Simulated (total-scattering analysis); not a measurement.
# Amorphous Zr: structure factor

1000 atoms of amorphous Zr at 300 K were simulated by classical molecular dynamics, EAM Zr potential (Mendelev and Ackland, Philos. Mag. Lett. 87, 349 (2007)). The density is 6.41 g/cm³. All curves are averages over 8.0 ps. How it was made: 1000 atoms placed at random at 6.06 g/cm³, melted at 2870 K for 8 ps, cooled at 100 K/ps. So fast a quench leaves no time for crystals.

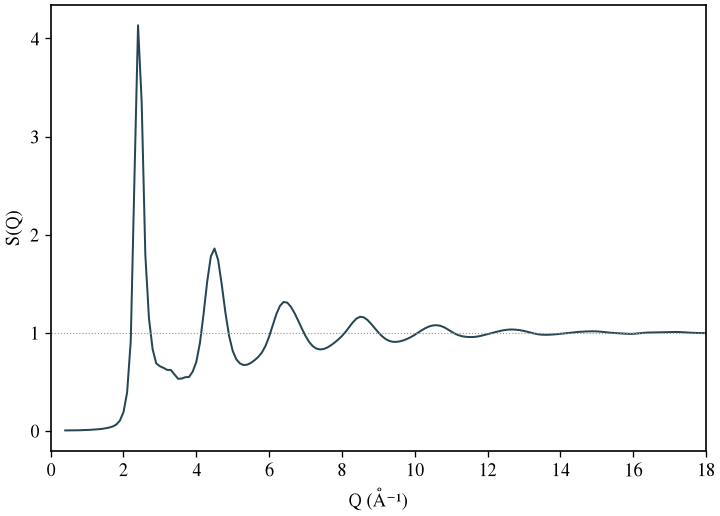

S(Q) has its highest peak at Q = 2.42 Å⁻¹, where it reaches about 4.2. With a single element every pair has the same weight, so X-rays and neutrons give the same S(Q). The nearest neighbours lie 3.10 Å apart. Further peaks follow at 4.5 and 6.4 Å⁻¹, lower and lower as S(Q) settles to 1. Beyond 6 Å⁻¹ the maxima of the curve follow one another every 2.14 Å⁻¹ or so. Such a ripple comes from one sharp distance of about 2π/2.14 = 2.9 Å: the nearest Zr–Zr pairs, 3.10 Å apart.

Measured cost: 53 s on 1 thread of Intel Xeon 6975P-C (Granite Rapids), shared host (LAMMPS, dynamics of 37434 steps in all, Zr, 1000 atoms).
